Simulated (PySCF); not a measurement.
**C2H9NOSi (SMILES CN(C)[SiH2]O): density, localisation and related maps**

```xyz
14

C    -1.2711   -1.0723    0.2504
N    -0.2202   -0.1069    0.4436
C    -0.7364    1.2347    0.5650
Si    1.3766   -0.4091   -0.1294
O     2.3885    0.7003    0.4913
H    -1.8200   -0.8964   -0.6834
H    -1.9836   -1.0172    1.0789
H    -0.8476   -2.0722    0.2159
H    -1.3114    1.5309   -0.3213
H    -1.3979    1.3004    1.4350
H     0.0843    1.9356    0.6924
H     1.6386   -0.2119   -1.5540
H     1.6747   -1.7622    0.3405
H     2.4249    0.8458    1.4330
```

Geometry: GFN2-xTB.

Theory: wB97X-D/def2-SVPD, SCF density, gas phase (PySCF 2.14.0).

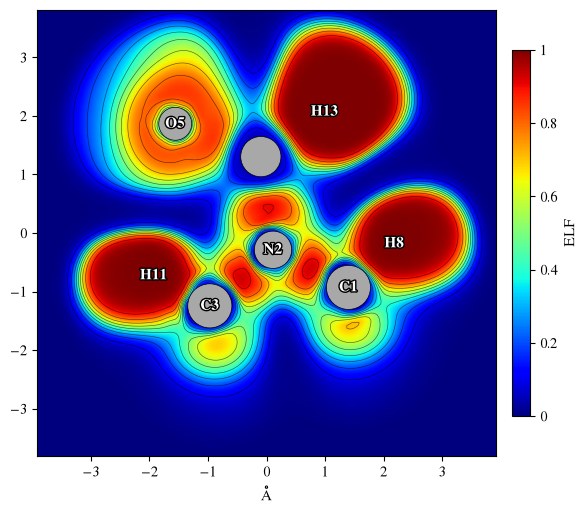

Figure 1. ELF on the plane of atoms N2, C3 and H11. Grey discs cover the atomic cores.

Describe what can be read from this map.

The plane passes through C, N, O and H nuclei. C–N (1.44 Å): the ELF peaks at about 0.95 between the atoms (localised, covalent bonding). C–H (1.09 Å): the ELF climbs to about 1 towards the hydrogen, as it does in any bond to H (an ordinary covalent bond to hydrogen). The ELF also peaks beside O5, away from the bonds: lone-pair regions.

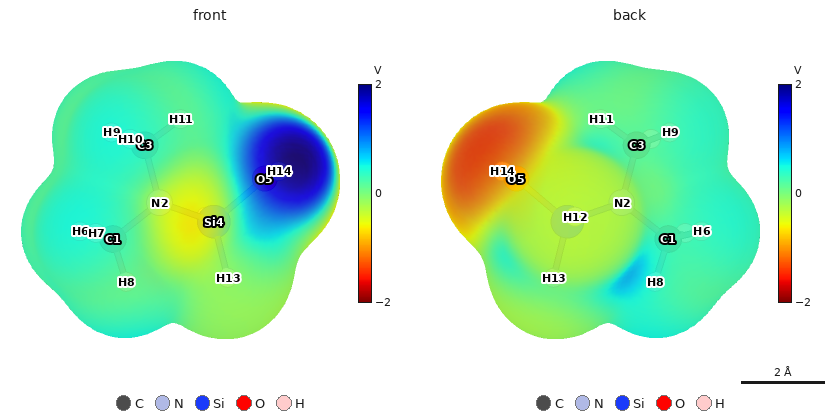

Figure 2. The molecular electrostatic potential painted on the density surface at 0.001 e/bohr³, seen from the front and from behind; red is negative and blue positive.

Which sites attract a positive test charge, and which a negative one?

A positive charge is drawn to the negative regions and a negative charge to the positive ones. The most negative region (about −1.3 V) lies over O5, the most positive (about +1.9 V) over H14. O5 is a likely acceptor of a hydrogen bond.

What dipole moment does the calculation give?

Its dipole moment is 1.70 D.

Run time: the TDDFT wB97X-D/def2-SVPD run behind this (14 atoms in its input) took 50 s (wall time) on one thread of Arm Neoverse N1, with a peak memory of 0.8 GiB. The host was shared, so the time is rough.
